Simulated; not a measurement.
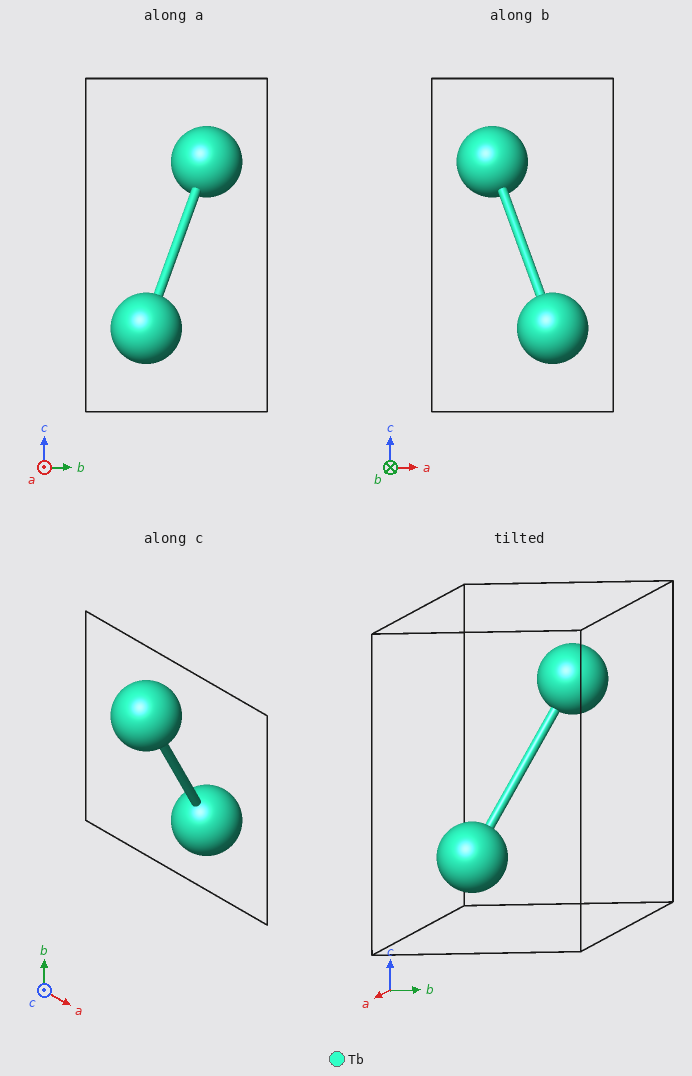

The figure gives a ball-and-stick picture of the atoms, viewed along the a axis, along the b axis, along the c axis and slightly off an axis. The edges of the conventional unit cell are marked.

Lattice parameters: a = 3.6053 Å, b = 3.6053 Å, c = 5.7397 Å, α = 90.000°, β = 90.000°, γ = 120.000°.

Q: Put the structure into a CIF with its space group and independent sites.

A:
```cif
data_structure
_symmetry_space_group_name_H-M 'P 63/m m c'
_symmetry_Int_Tables_number 194
_cell_length_a 3.6053
_cell_length_b 3.6053
_cell_length_c 5.7397
_cell_angle_alpha 90.000
_cell_angle_beta 90.000
_cell_angle_gamma 120.000
_cell_volume 64.61
loop_
_atom_site_label
_atom_site_type_symbol
_atom_site_symmetry_multiplicity
_atom_site_Wyckoff_symbol
_atom_site_fract_x
_atom_site_fract_y
_atom_site_fract_z
_atom_site_occupancy
Tb1 Tb 2 d 0.3333 0.6667 0.7500 1
```

It goes back to the standard structure of this element. The cell was then strained or its atoms displaced on purpose. It was relaxed at fixed volume with the program, DFT r2SCAN, scalar-relativistic, plane waves, PAW.

Time and hardware: a run of the r2SCAN fixed-volume relaxation behind this (2 atoms in its input) took 4.2 min of wall time on 2 threads (processor not recorded). The program was a development build.
